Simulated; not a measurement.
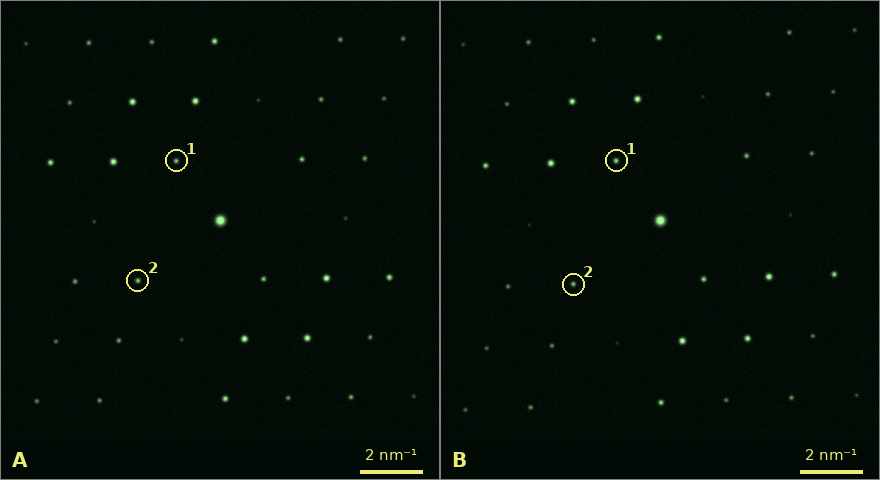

Kinematic electron diffraction patterns (300 kV, B = 0.5 Å², same scale) along [001] of the run's own cell, for the start and the end of one relaxation of Na2F3 with the program, DFT PBE, scalar-relativistic, plane waves, PAW. k mesh 12×12×12. The start is a generated model structure, and the relaxation ends in the nearest stationary point of its symmetry, not necessarily the ground state. Spot 1 is -1 -1 0 and spot 2 is 1 -1 0 in both.

Start structure:

```
CELL_PARAMETERS angstrom
2.87073 1.65742 5.22516
-2.87073 1.65742 5.22516
0.00000 -3.31483 5.22516
ATOMIC_POSITIONS crystal
Na 0.85218 0.85218 0.85218
Na 0.64782 0.64782 0.64782
Na 0.14782 0.14782 0.14782
Na 0.35218 0.35218 0.35218
F 0.05625 0.44375 0.75000
F 0.75000 0.05625 0.44375
F 0.44375 0.75000 0.05625
F 0.94375 0.55625 0.25000
F 0.25000 0.94375 0.55625
F 0.55625 0.25000 0.94375
```

Question: Which pattern belongs to the start structure, and which to the relaxed one?

Answer: B is the start: its cell gives d(1) = 4.199 Å, d(2) = 2.871 Å and an angle of 90.0°. A is the relaxed structure, with d(1) = 4.212 Å (+0.3 %), d(2) = 3.032 Å (+5.6 %) and 90.0°.

Question: Name reflections whose intensity changes strongly on relaxation.

Answer: 1 -2 0 goes from 6.4 to 12 % of the strongest spot.

Question: Summarise the relaxation behind the change.

Answer: The volume changed by +0.4 % to 14.97 Å³ an atom; with the mean shift removed, the atoms moved by up to 0.12 Å relative to the cell; the space group stayed R-3c (No. 167); the free energy fell by 6.8 meV an atom. Relaxed cell: a = 5.862 Å, b = 5.862 Å, c = 5.862 Å, α = 62.30°, β = 62.30°, γ = 62.30°.

Run time: the PBE cell relaxation behind this (10 atoms in its input) took 20 min (wall time) on one thread of AMD EPYC 9R45 (Zen 5), with a peak memory of 1.8 GiB. Launch command: `dft run input.yaml --threads 1 --pin off --max-ram 2560MiB --backend cpu --events-out ev --progress --plain --runs-dir out`. The host was shared with other jobs. The program was a development build.
